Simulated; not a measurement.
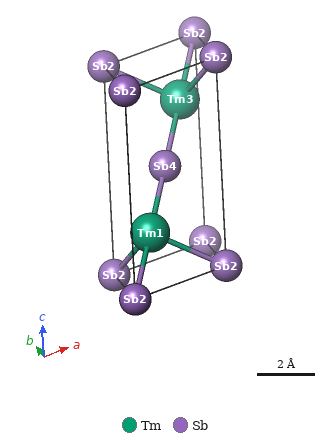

Fig. 1: The input geometry (ball-and-stick view of the reduced cell, seen slightly off an axis; atoms are numbered from 1 in the order of the input). An atom can appear more than once, as a periodic image.

**Run report: TmSb, single-point calculation**

TmSb (4 atoms in the cell), computed with DFT LDA+U, scalar-relativistic, plane waves, PAW, Ueff = 5 eV on Tm f.

The run did not end well. It belongs to a series of runs on one base structure; here: anisotropy by the force theorem. Figures and captions count atoms from 1; the log counts them from 0 in places.

**The program's output**
```
Warning: checkpoint.read: spin seed differs: saved dcdbdf947074…, current 35e38535b48d…; the loaded state replaces the seed-built initial guess (but the starting_ns of a DFT+U solve that opens without the state's occupation matrices), so the run may converge into the producing seed's basin, or, where the symmetry group that follows from this deck's starting moments and starting_ns does not hold the saved magnetisation, lose that magnetisation at its first build. Where atoms have moved since the state was saved, this difference can also decide whether moments are moved with them. A self-consistent run of this deck without the state starts from its starting moments and, under a DFT+U term, its starting_ns
Tm: projections on atomic orbitals take those of the free atom [Kr 4d10] 4f13 5s2 5p6 5d0 6s2, of charge +0.00 (hamiltonian.pseudopotentials.projection_atoms); the dataset's partial waves leave at most 2.0e-4 of an orbital's norm unspanned inside its sphere
Sb: projections on atomic orbitals take those of the free atom [Kr] 4d10 5s2 5p3, of charge +0.00 (hamiltonian.pseudopotentials.projection_atoms); the dataset's partial waves leave at most 3.6e-6 of an orbital's norm unspanned inside its sphere
Engine: dft, aarch64-unknown-linux-gnu
Pseudopotentials: kind: paw
Pseudopotential: Tm, paw, valence charge 23, recommended cutoff 420 eV (normal), Tm.paw
Pseudopotential: Sb, paw, valence charge 15, recommended cutoff 420 eV (normal), Sb.paw
Functional definition: SPW92
  exchange = slater_x
  correlation = pw_c
Crystal: 4 atoms, lattice volume = 113.792 Å³
Basis set: ecut = 420 eV, 2243 PW (Γ)
Bands: 48, of which v1, the nominal top of the filled ones, is band 38 counted from 1 (37 counted from 0)
Symmetry: 12 space group operations
Space group: R-3m (ITA 166), of the structure as read, at distance tolerance 4.8e-5 Å
Magnetic group: BNS 166.102 (UNI 1332), of the structure as read, at distance tolerance 4.8e-5 Å
k-points: 65 of 512
Non-local potential: Tm, projectors of the file, l = 0: 3, l = 1: 2, l = 2: 2, l = 3: 3
Non-local potential: Sb, projectors of the file, l = 0: 2, l = 1: 2, l = 2: 2, l = 3: 2
PAW form: soft (Blöchl's): semilocal exchange-correlation on the pseudo side does not see the compensation charge
PAW frozen core: Tm, regenerated for the run's functional, and the local potential with it (the file was generated under x = pbe(κ = 0.804, μ = 0.2195149727645171), c = pbe(β = 0.06672455060314922))
PAW frozen core: Sb, regenerated for the run's functional, and the local potential with it (the file was generated under x = pbe(κ = 0.804, μ = 0.2195149727645171), c = pbe(β = 0.06672455060314922))
PAW one-centre angular grid: Tm, 590 points (default); XC on 64 Gauss nodes
PAW one-centre angular grid: Sb, 590 points (default); XC on 64 Gauss nodes
Initial density: read from a saved state, or passed on in memory by an earlier SCF of this step, an earlier step, the calling program or the single point that the run made first
Stability of the state it starts from, as read at its close in the collinear treatment: not read negative (Ritz values of 1 − χ₀K, real part plus size of imaginary part, from 0.23 to 0.23, by its mixing steps under the symmetry group of the SCF that read it); nothing settles its magnetic order
Starting moments: Σ|m| = 2.46 μB on 2 of 4 sites; this step starts from the density that it was given
Initial wavefunctions: pseudopotential atomic-orbital guess
Functional: x = slater, c = lda
the translation (0, 0, 0.5) carries every atom to within crystal.symmetry.tolerance of an atom of its element with the starting moment reversed, but both spin channels are solved: the run starts from a saved state that isn't shown to keep it, or this solve from the single point that its walk made first
iter 1 solved again at ethr=4.42e-7 eV; its pass at ethr=3.10e-3 eV (dr2=3.36e-4 eV) is discarded
SCF iter   1: F=—  HF=-38038.184765 eV  |F-HF|=—  |Δ(HF+E_count)|=         —  Δρ=1.87e-4 (↑1.87e-4 ↓1.87e-4)  dr2=1.05e-4  dr2_m=1.93e-5  M=0.000 μB ∫|m|=2.338 μB  β_m=0.30  ethr=4.42e-7  ⟨swp⟩=4.0  Hψ=47023  notcnv=0
preconditioner: auto → Kerker (q_TF=auto, 2.551 Å⁻¹)  [metal: Δε(μ)=0.010 eV  Ē_g=16.576 eV  σ=0.050 eV  W_gap=0.12  n_scr=28 (ndim 8)  ℏωp=29.5 eV  f_vac=0.000  D(μ)=3.20/eV (n_scr^D=28)]
spin=Collinear: Kerker preconditioning applied to the charge; magnetization (m = ρ↑ − ρ↓) channel mixes plain (no charge-response kernel on spin).
SCF iter   2: F=—  HF=-38038.184774 eV  |F-HF|=—  |Δ(HF+E_count)|=   9.19e-6  Δρ=1.66e-4 (↑1.65e-4 ↓1.66e-4)  dr2=7.54e-5  dr2_m=1.74e-5  M=-0.000 μB ∫|m|=2.337 μB  β_m=0.55  ethr=1.38e-7  ⟨swp⟩=1.0  Hψ=6384  notcnv=0
SCF iter   3: F=—  HF=-38038.184835 eV  |F-HF|=—  |Δ(HF+E_count)|=   6.04e-5  Δρ=3.40e-4 (↑3.23e-4 ↓3.40e-4)  dr2=2.78e-4  dr2_m=1.92e-5  M=0.000 μB ∫|m|=2.339 μB  β_m=0.23  ethr=9.92e-8  ⟨swp⟩=2.0  Hψ=11155  notcnv=0  recentre
SCF iter   4: F=—  HF=-38038.184787 eV  |F-HF|=—  |Δ(HF+E_count)|=   4.81e-5  Δρ=7.89e-5 (↑7.73e-5 ↓7.89e-5)  dr2=2.14e-5  dr2_m=3.56e-6  M=-0.000 μB ∫|m|=2.336 μB  β_m=0.47  ethr=9.92e-8  ⟨swp⟩=2.0  Hψ=10178  notcnv=0
SCF iter   5: F=—  HF=-38038.184787 eV  |F-HF|=—  |Δ(HF+E_count)|=   6.87e-7  Δρ=2.17e-5 (↑2.14e-5 ↓2.17e-5)  dr2=1.86e-6  dr2_m=9.45e-8  M=0.000 μB ∫|m|=2.335 μB  β_m=0.56  ethr=2.82e-8  ⟨swp⟩=2.0  Hψ=8750  notcnv=0
SCF iter   6: F=—  HF=-38038.184788 eV  |F-HF|=—  |Δ(HF+E_count)|=   8.62e-7  Δρ=7.35e-5 (↑7.35e-5 ↓3.18e-5)  dr2=8.23e-6  dr2_m=9.53e-7  M=-0.001 μB ∫|m|=2.336 μB  β_m=0.56  ethr=2.45e-9  ⟨swp⟩=2.0  Hψ=11087  notcnv=0
SCF iter   7: F=—  HF=-38038.184788 eV  |F-HF|=—  |Δ(HF+E_count)|=   4.66e-7  Δρ=4.02e-5 (↑2.53e-5 ↓4.02e-5)  dr2=2.23e-6  dr2_m=4.43e-7  M=0.000 μB ∫|m|=2.336 μB  β_m=0.78  ethr=2.45e-9  ⟨swp⟩=2.0  Hψ=9222  notcnv=0
SCF iter   8: F=—  HF=-38038.184788 eV  |F-HF|=—  |Δ(HF+E_count)|=   8.00e-8  Δρ=1.28e-5 (↑1.22e-5 ↓1.28e-5)  dr2=4.21e-7  dr2_m=4.87e-8  M=0.000 μB ∫|m|=2.336 μB  β_m=0.70  ethr=2.45e-9  ⟨swp⟩=2.0  Hψ=8830  notcnv=0
SCF iter   9: F=—  HF=-38038.184788 eV  |F-HF|=—  |Δ(HF+E_count)|=   1.72e-9  Δρ=9.98e-6 (↑9.98e-6 ↓7.53e-6)  dr2=1.40e-7  dr2_m=2.43e-8  M=0.000 μB ∫|m|=2.336 μB  β_m=0.85  ethr=5.54e-10  ⟨swp⟩=2.0  Hψ=10283  notcnv=0
SCF iter  10: F=-38038.184788 eV  HF=-38038.184788 eV  |F-HF|=4.89e-8  |Δ(HF+E_count)|=   6.08e-8  Δρ=3.79e-6 (↑3.18e-6 ↓3.79e-6)  dr2=2.11e-8  dr2_m=4.13e-9  M=0.000 μB ∫|m|=2.336 μB  ethr=1.32e-10  ⟨swp⟩=5.8  Hψ=28116  notcnv=0
SCF 1 converged in 10 iterations: F = -38038.184788 eV  dr2 = 2.11e-8
  greatest PAW one-centre occupation: 0.998 electrons in one spin orbital (limit 2), on the Sb atom at site 3 (counted from 0), in its partial waves of l = 2
```

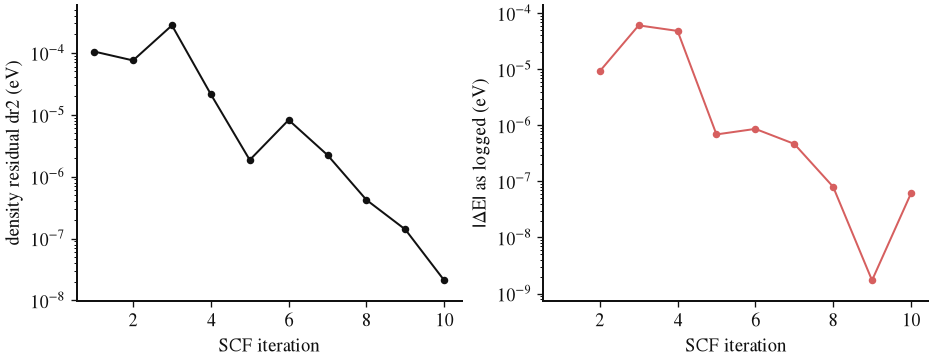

Fig. 2: Convergence of the self-consistent field: density residual dr2 and size of the energy change against the SCF iteration. The residual falls unevenly and jumps up by a factor of two or more 2 times on the way down. The field converged; the run failed or was cut off later.

```
NSCF: frozen V_eff on 65 k-points
Magnetocrystalline anisotropy: 0 of 65 k-points coupled
SCF converged after 10 iterations
Magnetization: 0.0000 μB (38.0000 up, 38.0000 down)
Absolute magnetization: 2.3131 μB (∫|ρ↑−ρ↓|, with the PAW one-centre terms)
Spin contamination: 1.0824 ħ² per cell (⟨S²⟩ above its minimum at these occupations)
Per-site moments (μB) at R_I (Å): [(1.1167000344522735, 1.2592381306725), (-9.195750806554573e-7, 1.2592381306725), (-1.1166964486898596, 1.2592381306725), (-9.195750807050073e-7, 1.2592381306725)]
Free energy (F): -38038.184788 eV
Harris-Foulkes:  -38038.184788 eV  (|F-HF|=4.89e-8)
Internal energy: -38038.180819 eV  (E = F + TS)
E sigma→0 (E₀):  -38038.182803 eV
Entropy (-TS):   -0.003969 eV (-0.992 meV/atom)
Fermi energy:    10.458828 eV
--- Per-component energies (eV) ---
  E_band       = -289.637865
  E_kinetic    = 1127.241588
  E_local      = -15521.334229  (includes V_loc(G=0)·N_el)
  E_nonlocal   = 3763.916331
  E_hartree    = 6664.619558
  E_xc         = -606.091360
  E_vxc        = -586.210691  (∫ρ·V_xc dr)
  E_hubbard    = 0.916755  (on-site DFT+U / exact-exchange correction)
  E_vhub       = -62.223360  (the Hubbard potential's part of the band-sum identity)
  E_paw        = -23545.882045  (= ΣΔE_a)
  E_vpaw       = -2340.246444  (= ΣTr[D̂ρ^β])
  E_aug_tail   = -0.000011  (compensation charges beyond the density's cutoff)
  E_ewald      = -9926.740600
  E_core_change = 5.173195  (= ΣΔE_core)
  E_smearing   = -0.003969  (= −TS)
  E_closure    = -0.000000  (closes the sum)
  Σ components = -38038.184788   (vs F -38038.184788, Δ=0.00e0)
--- Forces (eV/Å), atoms counted from 1 ---
  atom   1  Tm     0.00000000    -0.00000000     0.00000000
  atom   2  Sb     0.00000227     0.00000227    -0.00000227
  atom   3  Tm     0.00000000    -0.00000000    -0.00000000
  atom   4  Sb    -0.00000227    -0.00000227     0.00000227
  max |Σ_I F_I| component: 0.00e0 eV/Å
--- Stress (GPa, compression-positive) ---
        0.030006      -0.041749       0.041749
       -0.041749       0.030006       0.041749
        0.041749       0.041749       0.030006
  P = ⅓ Tr σ = 0.0300 GPa (0.300 kbar)
--- Band table (eV; the first three rows and the last of 130) ---
  k-point 0 ↑: bands = ["-38.1011", "-37.6444", "-17.0508", "-17.0508", "-17.0429", "-17.0429", "-17.0118", "-17.0112", "-17.0105", "-17.0105", "-17.0072", "-17.0072", "-11.5501", "-11.4768", "-11.4768", "-11.2094", "-11.1551", "-11.1551", "0.9758", "2.5770", "6.8570", "7.8537", "8.8514", "8.8514", "8.8816", "8.9153", "8.9175", "8.9175", "9.5078", "9.5078", "9.5397", "9.7668", "9.7668", "9.8048", "9.8143", "9.8143", "12.3253", "12.3276", "12.3276", "13.3347", "13.3347", "13.3352", "14.3463", "14.3463", "14.5298", "15.0697", "15.1218", "15.5945"]
  k-point 1 ↑: bands = ["-38.1011", "-37.6444", "-17.0505", "-17.0505", "-17.0432", "-17.0432", "-17.0118", "-17.0113", "-17.0104", "-17.0104", "-17.0074", "-17.0074", "-11.5487", "-11.4768", "-11.4768", "-11.2111", "-11.1551", "-11.1551", "1.0209", "2.4861", "7.0064", "7.8540", "8.8515", "8.8515", "8.8816", "8.9128", "8.9136", "8.9136", "9.5074", "9.5074", "9.5397", "9.7265", "9.7265", "9.7981", "9.9092", "9.9092", "11.8423", "12.0862", "12.0862", "13.4452", "13.4452", "13.5122", "14.5004", "14.6000", "14.6000", "14.7778", "15.4563", "15.5989"]
  k-point 2 ↑: bands = ["-38.1011", "-37.6444", "-17.0496", "-17.0496", "-17.0440", "-17.0440", "-17.0117", "-17.0113", "-17.0100", "-17.0100", "-17.0077", "-17.0077", "-11.5451", "-11.4768", "-11.4768", "-11.2153", "-11.1551", "-11.1551", "1.1533", "2.2510", "7.4117", "7.8552", "8.8516", "8.8516", "8.8816", "8.9004", "8.9049", "8.9049", "9.5063", "9.5063", "9.5397", "9.6995", "9.6995", "9.7675", "10.0962", "10.0962", "11.0273", "11.6221", "11.6221", "13.6378", "13.6561", "13.6561", "14.2724", "14.6294", "15.1792", "15.1792", "15.2174", "15.2174"]
  k-point 64 ↓: bands = ["-38.0995", "-37.6427", "-17.0481", "-17.0480", "-17.0435", "-17.0434", "-17.0093", "-17.0093", "-17.0084", "-17.0084", "-17.0056", "-17.0056", "-11.5539", "-11.5287", "-11.5097", "-11.2358", "-11.2054", "-11.1859", "2.4965", "2.4997", "7.8837", "7.9465", "7.9573", "8.7851", "8.8014", "8.8510", "8.9376", "8.9392", "9.0075", "9.1229", "9.1250", "9.3843", "9.4187", "9.5005", "9.8662", "9.9088", "9.9428", "9.9431", "9.9576", "14.3161", "14.3282", "14.5819", "14.7284", "14.7741", "15.7939", "15.8013", "16.5118", "16.5122"]
Occupation matrices written to [file]
--- Löwdin populations: 4 sites ---
  site symbol       q [e]    m [muB]
     0     Tm     23.2300     1.1018
     1     Sb     14.7364    -0.0000
     2     Tm     23.2300    -1.1018
     3     Sb     14.7364    -0.0000
  spilling = 0.000884 (of n_electrons = 76.000000)
--- Occupation matrices: 2 shells (run DFT+U table (all-electron-ortho-atomic); ε = 9.66e-3) ---
  Tm0 f_4F: site group Oh (m-3m); on the run's cell D3d (-3m)
  Tm0 f_4F up     Tr n = 6.9589  λ = 0.990 0.990 0.990 0.997 0.997 0.997 0.999  [7× z3 0.14 (T1u 0.43) T1u(0.43)/Eu(0.57)]
  Tm0 f_4F dn     Tr n = 5.8525  λ = 0.000 0.957 0.959 0.959 0.992 0.992 0.993  [xyz 1.00 (A2u 1.00) A2u(1.00)/A2u(1.00) | 3× z3 0.33 (T1u 1.00) T1u(1.00)/Eu(0.67) | 3× z(x2-y2) 0.33 (T2u 1.00) T2u(1.00)/Eu(0.67)]
  Tm2 f_4F: site group Oh (m-3m); on the run's cell D3d (-3m)
  Tm2 f_4F up     Tr n = 5.8525  λ = 0.000 0.957 0.959 0.959 0.992 0.992 0.993  [xyz 1.00 (A2u 1.00) A2u(1.00)/A2u(1.00) | 3× z3 0.33 (T1u 1.00) T1u(1.00)/Eu(0.67) | 3× z(x2-y2) 0.33 (T2u 1.00) T2u(1.00)/Eu(0.67)]
  Tm2 f_4F dn     Tr n = 6.9589  λ = 0.990 0.990 0.990 0.997 0.997 0.997 0.999  [7× z3 0.14 (T1u 0.43) T1u(0.43)/Eu(0.57)]
  Tr n, λ and their labels are of the run-group-symmetrised matrices; stabiliser: 24 of 48 elements of G0×{1,Θ} (closed), max defect 1.8e-6 at τ = 2.0e-3
Error: eigenstates: no magnetocrystalline anisotropy is made: a magnetisation across the run's, or on a Hubbard shell a current within its spins, of those that the spin–orbit coupling raises, lowers the energy: the state is no minimum against it. The table stands
```

**File populations.tsv**
```
# site	symbol	l	j	q_up	q_dn
# orbitals = lowdin
# n_electrons = 76.000000
# spilling = 0.000884
# projection_atom_Tm: [Kr 4d10] 4f13 5s2 5p6 5d0 6s2
# projection_atom_Sb: [Kr] 4d10 5s2 5p3
0	Tm	0_5S	-	0.976218	0.976856
0	Tm	0_6S	-	0.225208	0.222947
0	Tm	1_5P	-	2.990958	2.990390
0	Tm	2_5D	-	1.002833	1.000554
0	Tm	3_4F	-	6.970680	5.873332
1	Sb	0_5S	-	0.693527	0.693527
1	Sb	1_5P	-	1.680232	1.680233
1	Sb	2_4D	-	4.994458	4.994458
2	Tm	0_5S	-	0.976856	0.976218
2	Tm	0_6S	-	0.222947	0.225208
2	Tm	1_5P	-	2.990390	2.990958
2	Tm	2_5D	-	1.000552	1.002831
2	Tm	3_4F	-	5.873335	6.970679
3	Sb	0_5S	-	0.693527	0.693527
3	Sb	1_5P	-	1.680232	1.680233
3	Sb	2_4D	-	4.994458	4.994458
```

The run was set up as follows.

**Input file**
```yaml
crystal:
  lattice:
    - [0.0, 3.0526984986, 3.0526984986]
    - [3.0526984986, 0.0, 3.0526984986]
    - [6.1053969972, 6.1053969972, 0.0]
  atoms:
    - { symbol: Tm, position: [0.5, 0.5, 0.25], spin: 1.23 }
    - { symbol: Sb, position: [0.0, 0.0, 0.0] }
    - { symbol: Tm, position: [0.5, 0.5, 0.75], spin: -1.23 }
    - { symbol: Sb, position: [0.0, 0.0, 0.5] }
basis:
  ecutwfc: 420
  ecutrho_ratio: 4
kpoints:
  mp_grid: { grid: [8, 8, 8] }
hamiltonian:
  xc: lda
  hubbard: { sites: [{ species: Tm, l: f, u_eff: 5.0 }] }
scf:
  occupations: { method: gaussian, width: 0.05 }
  lower_state_search: "off"
output:
  forces: true
  stress: true
  eigenvalues: true
  populations: true
  hubbard: { sites: [{ species: Tm, l: f }] }
  eigenstates:
    nscf_kmesh: { grid: [8, 8, 8] }
    top_band: c80
    magnetocrystalline_anisotropy: {}
magnetization:
  spin_polarized: true
checkpoint:
  read: start.run
  write: ck
  compress: false
  write_wavefunctions: false
  write_every: 100000
```

Command:
```bash
dft run input.yaml --threads 4 --pin off --max-ram 9216MiB --backend cpu --events-out ev --progress --plain --runs-dir out
```

**What the run reported**

| quantity | value |
| --- | --- |
| outcome | ended with an error |
| space group (tolerance 0.01 Å) | Fm-3m (225) |
| electrons treated | 76 |
| free energy | −38038.1848 eV |
| Fermi energy | 10.459 eV |
| net moment of the cell | 0.00 μB |
| integrated absolute moment | 2.31 μB |
| pressure | 0.03 GPa |
| largest force (length of the vector) | under 0.001 eV/Å |
| hardware | 4 threads of Arm Neoverse V2, 24 GiB of memory available, shared host |
| wall time | 54 s (CPU time 3.4 min) |
| peak memory | 1.6 GiB |

**Diagnosis**

The run ended with an error: “eigenstates: no magnetocrystalline anisotropy is made: a magnetisation across the run's, or on a Hubbard shell a current within its spins, of those that the spin–orbit coupling raises, lowers the energy: the state is no minimum against it. The table stands” Warnings of the run: an analysis step after the SCF failed.
